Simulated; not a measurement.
# Pair distributions of amorphous GeSe₃

Amorphous GeSe₃ at 4.57 g/cm³. 80 atoms were held at 1500 K for 1.05 ps with the machine-learned potential MACE-MP-0b2 and cooled to 300 K within 4 ps, a quench that leaves the atoms little time to order. After that cell and atoms were relaxed with PBE+D3(BJ), which took the density from 4.30 to 4.57 g/cm³. g(r) compares the number of pairs at each distance with that of a uniform spread of atoms, here smoothed by 0.07 Å.

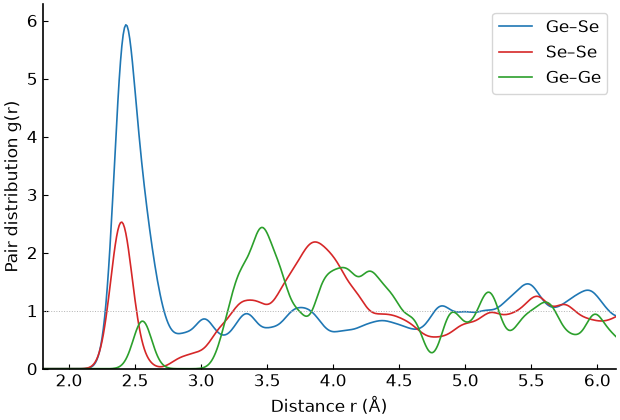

## Read from the plot

1. Whose first peak comes first?
2. How many Se neighbours has a Ge atom, and does the number depend on a cutoff?

## Answers

1. Se–Se, at 2.40 Å.
2. g(r) of Ge–Se peaks at 2.4 Å. Counted to 2.9 Å, a Ge atom has 3.5 Se neighbours on average, and 0.1 Å less or more makes that 3.4 or 3.6.

Unless a measurement is named, the values are calculated.

Cost of the run (cell relaxation, PBE+D3(BJ), GeSe3, 80 atoms, k-mesh 1×1×1, cutoff 420 eV): 28 min of wall time on 4 threads of Arm Neoverse V2, shared host.
